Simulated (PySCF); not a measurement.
**CH2 (SMILES [CH2]): USCS-MP2/cc-pVTZ**

What is the vertical ionisation energy of CH2 at USCS-MP2/cc-pVTZ? 

The results are computed with PySCF 2.14.0.

4 further runs of the same task are left out: 4 set aside as unsound or not needed.

### Step 1. Starting point

The species is CH2 (3 atoms), meant as a triplet with charge 0. As SMILES, `[CH2]`. The shape is that of a GFN2-xTB optimisation.

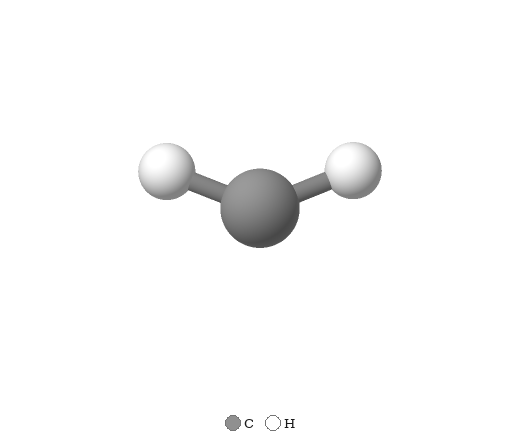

Viewed from a chosen angle; carbon grey, hydrogen white.

### Step 2. A single-point energy at USCS-MP2/cc-pVTZ

Contents of geometry.xyz:

```xyz
3

C      0.161210    -0.206190     0.067950
H      0.548430     0.731710     0.380840
H     -0.709640    -0.525520    -0.448790
```

Contents of job.py:

```python
from pyscf import gto, mp

mol = gto.M(
    atom='geometry.xyz',
    verbose=3,
    max_memory=1860,
    charge=0,
    basis='cc-pvtz',
    spin=2,
)

mf = mol.UHF()
mf.conv_tol = 1e-10
mf.kernel()
if not mf.converged:
    mf = mf.newton().run(mf.mo_coeff, mf.mo_occ)

pt = mp.MP2(mf, frozen=1).run()
etot = mf.e_tot + 1.2 * pt.e_corr_os + pt.e_corr_ss / 3
print('Final energy', etot)
```

Run with:

```
$ OMP_NUM_THREADS=1 python job.py
```

Output:

```text
WARN: HOMO -0.100548872290732 >= LUMO -0.151064638951807

converged SCF energy = -38.9376322598956  <S^2> = 2.016245  2S+1 = 3.0108105
E(UMP2) = -39.0552337091706  E_corr = -0.117601449274993
E(SCS-UMP2) = -39.0556706369017  E_corr = -0.11803837700609
Final energy -39.05567063690167
```

It took 0.95 s on 1 thread of Arm Neoverse V2, shared host; peak memory 0.13 GiB.

### Step 3. The doublet cation, same level

Contents of calc.py:

```python
from pyscf import gto, mp

mol = gto.M(
    atom='''
C      0.161210    -0.206190     0.067950
H      0.548430     0.731710     0.380840
H     -0.709640    -0.525520    -0.448790
''',
    spin=1,
    charge=1,
    basis='cc-pvtz',
    max_memory=1860,
    verbose=4,
)

mf = mol.UHF()
mf.conv_tol = 1e-10
mf.kernel()
if not mf.converged:
    mf = mf.newton().run(mf.mo_coeff, mf.mo_occ)

pt = mp.MP2(mf, frozen=1).run()
energy = mf.e_tot + 1.2 * pt.e_corr_os + pt.e_corr_ss / 3
print('E = %.10f Eh' % energy)
```

Run with:

```
$ OMP_NUM_THREADS=1 python calc.py
```

Output:

```text
PySCF version 2.14.0

[INPUT] num. atoms = 3
[INPUT] num. electrons = 7
[INPUT] charge = 1
[INPUT] spin (= nelec alpha-beta = 2S) = 1
[INPUT] symmetry False subgroup None
[INPUT] Mole.unit = angstrom
[INPUT] Symbol           X                Y                Z      unit          X                Y                Z       unit  Magmom
[INPUT]  1 C      0.161210000000  -0.206190000000   0.067950000000 AA    0.304642748541  -0.389642629624   0.128406890164 Bohr   0.0
[INPUT]  2 H      0.548430000000   0.731710000000   0.380840000000 AA    1.036382498495   1.382731502606   0.719683297279 Bohr   0.0
[INPUT]  3 H     -0.709640000000  -0.525520000000  -0.448790000000 AA   -1.341025247036  -0.993088872981  -0.848090187444 Bohr   0.0

nuclear repulsion = 6.25012711577573
number of shells = 21
number of NR pGTOs = 74
number of NR cGTOs = 58
basis = cc-pvtz
ecp = {}

******** <class 'pyscf.scf.uhf.UHF'> ********
method = UHF
initial guess = minao
damping factor = 0
level_shift factor = 0
DIIS = <class 'pyscf.scf.diis.CDIIS'>
diis_start_cycle = 1
diis_space = 8
diis_damp = 0
SCF conv_tol = 1e-10
SCF conv_tol_grad = None
SCF max_cycles = 50
direct_scf = True
direct_scf_tol = 1e-13
number electrons alpha = 4  beta = 3
Set gradient conv threshold to 1e-05
init E= -38.6519176946973
[... the frontier-level lines of each cycle are left out ...]

cycle= 1 E= -38.4763662527163  delta_E= 0.176  |g|= 0.35  |ddm|= 0.713
cycle= 2 E= -38.5748402077121  delta_E= -0.0985  |g|= 0.0915  |ddm|= 0.379
cycle= 3 E= -38.5795983846658  delta_E= -0.00476  |g|= 0.0281  |ddm|= 0.0799
cycle= 4 E= -38.5806207129085  delta_E= -0.00102  |g|= 0.00935  |ddm|= 0.043
cycle= 5 E= -38.5807612647526  delta_E= -0.000141  |g|= 0.00308  |ddm|= 0.013
cycle= 6 E= -38.5807767538  delta_E= -1.55e-05  |g|= 0.000714  |ddm|= 0.00497
cycle= 7 E= -38.5807775026897  delta_E= -7.49e-07  |g|= 0.00014  |ddm|= 0.00118
cycle= 8 E= -38.5807775320151  delta_E= -2.93e-08  |g|= 4.03e-05  |ddm|= 0.000207
cycle= 9 E= -38.5807775347448  delta_E= -2.73e-09  |g|= 9.37e-06  |ddm|= 5.31e-05
cycle= 10 E= -38.5807775348871  delta_E= -1.42e-10  |g|= 1.01e-06  |ddm|= 1.42e-05
cycle= 11 E= -38.5807775348883  delta_E= -1.21e-12  |g|= 1.96e-07  |ddm|= 1.64e-06
Extra cycle  E= -38.5807775348884  delta_E= -1.07e-13  |g|= 7.39e-08  |ddm|= 1.34e-07
converged SCF energy = -38.5807775348884  <S^2> = 0.75499844  2S+1 = 2.0049922

******** <class 'pyscf.mp.ump2.UMP2'> ********
nocc = (np.int64(3), np.int64(2)), nmo = (57, 57)
frozen orbitals 1
E(UMP2) = -38.6753930498155  E_corr = -0.0946155149271391
E(SCS-UMP2) = -38.6834672647719  E_corr = -0.102689729883471
E_corr(same-spin) = -0.0125179477258802
E_corr(oppo-spin) = -0.0820975672012589
E = -38.6834672648 Eh
```

Run time: 0.94 s. Hardware: 1 thread of Arm Neoverse V2, shared host; peak memory 0.13 GiB.

### Step 4. What came out

At USCS-MP2/cc-pVTZ, 1 core orbital frozen:

| quantity | value |
| --- | --- |
| triplet CH2: total energy | -39.05567 Eh |
| triplet CH2: dipole moment (Hartree–Fock density) | 0.57 D |
| triplet CH2: HOMO energy (Hartree–Fock orbitals) (highest over α and β) | -11.12 eV |
| triplet CH2: LUMO energy (Hartree–Fock orbitals) (lowest over α and β) | 3.17 eV |
| triplet CH2: correlation energy (1 core orbital frozen) | -118.0 mEh |
| triplet CH2: ⟨S²⟩ of the reference determinant | 2.016 |
| doublet cation: total energy | -38.68347 Eh |
| doublet cation: HOMO energy (Hartree–Fock orbitals) (highest over α and β) | -23.37 eV |
| doublet cation: LUMO energy (Hartree–Fock orbitals) (lowest over α and β) | -8.51 eV |
| doublet cation: correlation energy (1 core orbital frozen) | -102.7 mEh |
| doublet cation: ⟨S²⟩ of the reference determinant | 0.755 |
| vertical ionisation energy (to the doublet cation) | 10.128 eV |

What this shows: Removing an electron at fixed nuclei costs 10.13 eV (234 kcal/mol). Mulliken charges (doublet cation) of the mean-field density run from +0.29 on H2 to +0.43 on C1; they depend strongly on the basis.
